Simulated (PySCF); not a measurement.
## Electronic structure of C$_{5}$H$_{10}$FNSi$_{2}$ (SMILES N#C[C@H]([SiH3])[SiH2]/C=C\CF) in real space

```xyz
19

N    -1.1913   -2.9115    0.3895
C    -1.1151   -1.7792    0.5570
C    -1.0391   -0.3730    0.7344
Si   -2.6818    0.2684    1.4749
Si   -0.5739    0.4355   -0.9454
C     1.0048   -0.3642   -1.6010
C     2.2503   -0.1981   -1.1806
C     2.7033    0.6888   -0.0677
F     1.6585    1.2706    0.6088
H    -0.2398   -0.1666    1.4493
H    -3.7728   -0.0016    0.5407
H    -2.9231   -0.4143    2.7470
H    -2.5283    1.7066    1.6883
H    -0.4772    1.8827   -0.7709
H    -1.6284    0.1158   -1.9169
H     0.8611   -1.0541   -2.4221
H     3.0797   -0.7222   -1.6423
H     3.2781    0.1175    0.6721
H     3.3252    1.5082   -0.4509
```

Geometry: GFN2-xTB.

Method: PBE0/pcSseg-1, SCF density, gas phase, non-relativistic (PySCF).

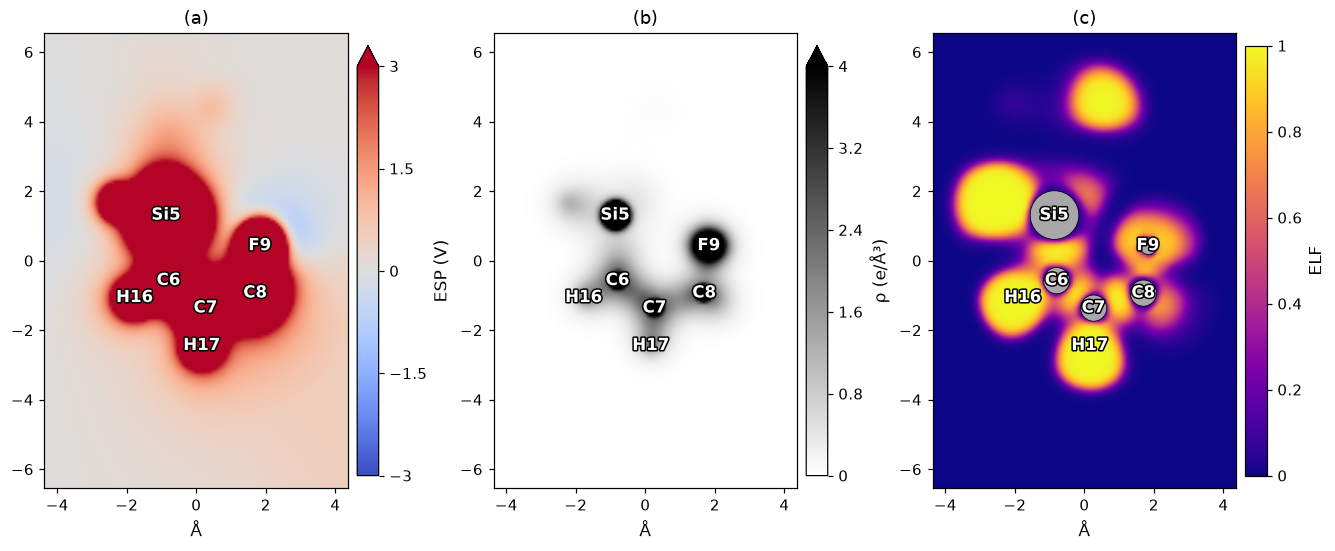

Figure 1. (a) electrostatic potential; (b) total electron density; (c) electron localisation function on the plane of atoms C6, C7 and H17. Grey discs cover the atomic cores in the ELF map.

**What does the map show?**

The plane passes through Si, C, F and H nuclei.
C–C (1.33 Å): the density is about 2.3 e/Å³ at the midpoint; the ELF peaks at about 0.90 between the atoms; a short, multiple covalent bond.
C–F (1.37 Å): the density is about 2.1 e/Å³ at the midpoint, with its minimum of 1.6 e/Å³ about 0.5 Å from C; the ELF peaks at about 0.80 between the atoms (a shared but strongly polarised pair).
C–Si (1.89 Å): ρ at the midpoint is about 0.93 e/Å³; the ELF peaks at about 0.95 between the atoms; localised, covalent bonding.
C–H (1.08 Å): ρ is about 2 e/Å³ halfway; the ELF climbs to about 1 towards the hydrogen, as it does in any bond to H (a covalent bond by its length).
C–C (1.49 Å): the density is about 1.8 e/Å³ at the midpoint; the ELF peaks at about 0.95 between the atoms (a shared electron pair).
The ELF also peaks beside F9, away from the bonds: lone-pair regions.
In this plane, outside the dense part of the molecule, the potential is most negative (−0.7 V) near F9.

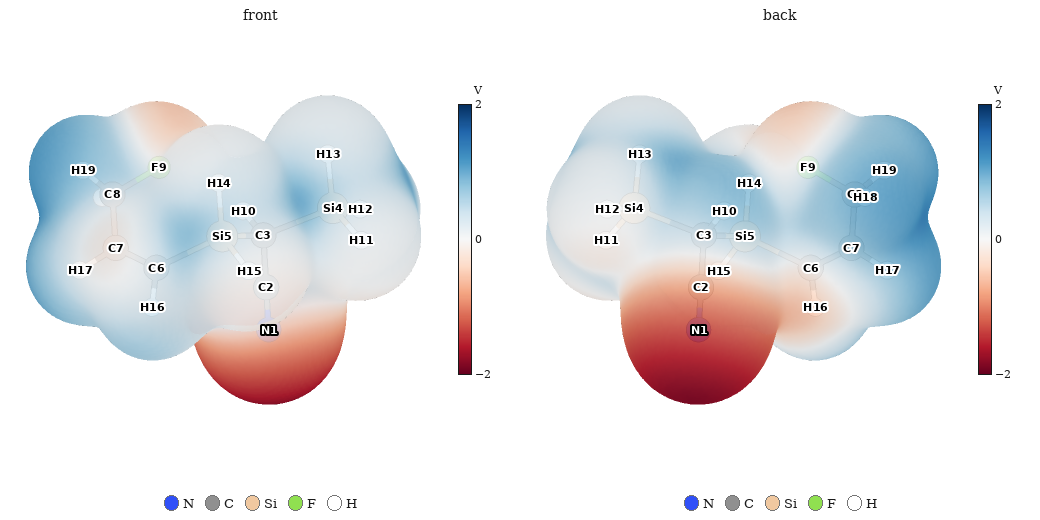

Figure 2. The electrostatic potential painted on the density surface at 0.001 e/bohr³, seen from the front and from behind; red is negative and blue positive.

**Describe the electrostatic potential map.**

The most negative region (about −1.9 V) lies over N1, the most positive (about +1.3 V) over C8. N1 is a likely acceptor of a hydrogen bond.

**What dipole moment does the calculation give?**

Its dipole moment is 4.40 D.

Time and hardware: the PBE0/pcSseg-1 NMR shielding run behind this (19 atoms in its input) took 1.7 min on one thread of Arm Neoverse N1, with a peak memory of 1 GiB. The host was shared, so the time is rough.
